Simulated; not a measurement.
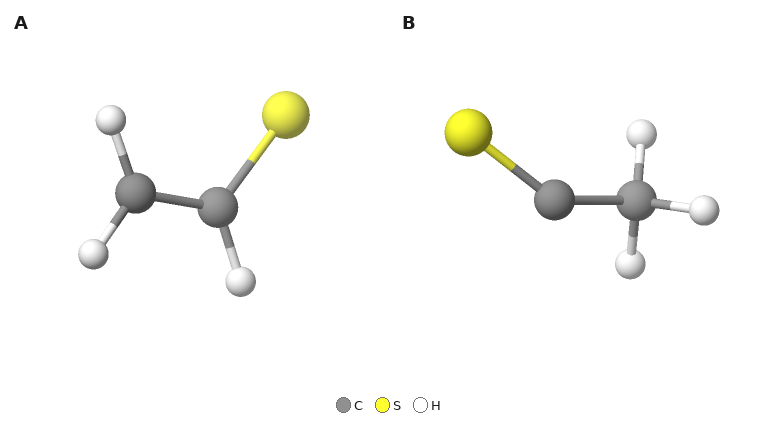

2 stationary structures of one formula. Charge 0, doublet. Geometries: PBE0-D4/def2-TZVP. Electronic energies: UHF-CCSD(T) (frozen core)/def2-TZVPP, without zero-point energy. No frequency run is at hand to confirm each as a minimum.

Which structure is the most stable?

Answer. A is lowest (Cs); B lies 39.1 kJ/mol above it (Cs).

Give E(B) − E(A) in kJ/mol at these levels too: B3LYP-D4/def2-TZVPP; PBE-D4/def2-TZVPP; PBE0-D4/def2-TZVP; PBE0-D4/def2-TZVPP; UHF-CCSD(T) (frozen core)/def2-TZVPP; r2SCAN-D4/def2-TZVPP; ωB97M-V/def2-TZVPP.

```json
{"level": "B3LYP-D4/def2-TZVPP", "E(B) − E(A) (kJ/mol)": "+42.0"}
{"level": "PBE-D4/def2-TZVPP", "E(B) − E(A) (kJ/mol)": "+33.5"}
{"level": "PBE0-D4/def2-TZVP", "E(B) − E(A) (kJ/mol)": "+39.8"}
{"level": "PBE0-D4/def2-TZVPP", "E(B) − E(A) (kJ/mol)": "+40.0"}
{"level": "UHF-CCSD(T) (frozen core)/def2-TZVPP", "E(B) − E(A) (kJ/mol)": "+39.1"}
{"level": "r2SCAN-D4/def2-TZVPP", "E(B) − E(A) (kJ/mol)": "+35.9"}
{"level": "ωB97M-V/def2-TZVPP", "E(B) − E(A) (kJ/mol)": "+41.7"}
```

The determinant isn't a pure spin state (⟨S²⟩ up to 0.96).

Time and hardware: 14 timed runs behind this (inputs of 6 atoms) needed 2.9 to 51 s of wall time each (median 7.5 s), on 2 threads of Arm Neoverse V1. Of these: PBE-D4/def2-TZVPP (2 runs), 2.9 to 4.1 s each; CCSD(T)/def2-TZVPP (2 runs), 48 to 51 s each. Each time covers all that its run computed. The hosts were shared, so the times are rough. The program was a development build.
